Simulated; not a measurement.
## Electronic structure of CsPPb in real space

Input file:

```
crystal:
  lattice:
    - [2.1469154462, 1.2395222134, 14.2587624229]
    - [-2.1469154462, 1.2395222134, 14.2587624229]
    - [0.0, -2.4790444189, 14.2587624236]
  atoms:
    - { symbol: Cs, position: [0.7244009413, 0.7244009413, 0.7244009413] }
    - { symbol: Cs, position: [0.2755990587, 0.2755990587, 0.2755990587] }
    - { symbol: P, position: [0.5596231685, 0.5596231685, 0.5596231685] }
    - { symbol: P, position: [0.4403768315, 0.4403768315, 0.4403768315] }
    - { symbol: Pb, position: [0.1371836955, 0.1371836955, 0.1371836955] }
    - { symbol: Pb, position: [0.8628163045, 0.8628163045, 0.8628163045] }
kpoints:
  mp_grid: { grid: [6, 6, 6] }
hamiltonian:
  xc: r2scan
  dispersion: rvv10
scf:
  occupations: { method: fermi_dirac, width: 0.03 }
relax:
  f_tol: 0.01
  cell: {}
  max_steps: 120
output:
  write_density: true
  write_potential: true
  elf: true
  volumetric_format: npy
```

Launched as:

```sh
dft run input.yaml --threads 2 --pin off --max-ram 20275MiB --backend cpu --events-out ev --progress --plain --runs-dir out
```

Below, planes, directions and counts refer to the conventional cell (a = 4.26 Å, b = 4.26 Å, c = 46.11 Å, α = 90.00°, β = 90.00°, γ = 120.00°).

The fields are those of the relaxed geometry.

Space group R-3m; a cell that goes back to a database of computed crystals (as listed there, or changed since), not necessarily the ambient phase; started from the YOF-166 prototype, which need not be the ambient phase.

Method: DFT, r2SCAN+rVV10, plane waves, PAW.

The density is the valence pseudo-density of a PAW calculation; it isn't the true density close to the nuclei.

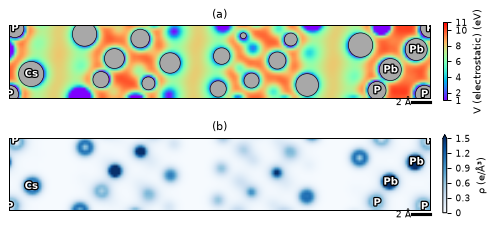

Figure 1. (a) electrostatic potential energy of an electron; (b) valence charge density (pseudo) on the (111) plane of the conventional cell. Grey discs cover the atomic cores in the potential map.

Question: What does the map show?

Answer: Atoms in the plane: Cs, P and Pb.
Atoms just off the plane (Cs, 0.3 Å away, P, 0.5 Å away and Pb, 0.5 Å away) can leave unmarked features too.
P–Pb (2.78 Å): the density is about 0.34 e/Å³ at the midpoint.
Cs–P (3.32 Å): ρ is about 0.13 e/Å³ halfway.
Between the atoms the lowest density in this plane is 0.007 e/Å³.
Outside the cores the potential energy rises away from the atoms and is highest about 2.1 Å from the nearest atoms; its zero is arbitrary.

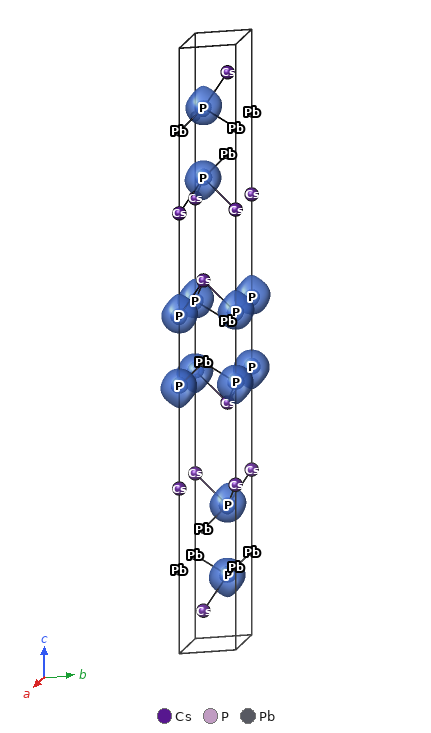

Figure 2. Isosurface of the ELF at 0.65 (blue), seen slightly off an axis. Core shells and regions of very low density are left out. Sticks mark near contacts.

Question: Where are the electrons localised?

Answer: At this value the surface marks out six regions wrapped around P (the valence shell of each), counted in one cell of 18 atoms. Any copies at cell faces, edges or corners count once.


P–Pb (2.78 Å): the ELF peaks at about 0.85 in the valence shell of P, 0.9 Å from its nucleus, and drops to about 0.30 between the two atoms. Cs–P (3.32 Å): the ELF peaks at about 0.85 in the valence shell of P, 0.9 Å from its nucleus, and drops to about 0.10 between the two atoms: no shared electron pair shows on this line.

Cost: the r2SCAN+rVV10 relaxation behind this (6 atoms in its input) took 5.7 min of wall time on 2 threads of AMD EPYC 7R13 (Zen 3), with a peak memory of 1.5 GiB. The host was shared with other jobs. The program was a development build.
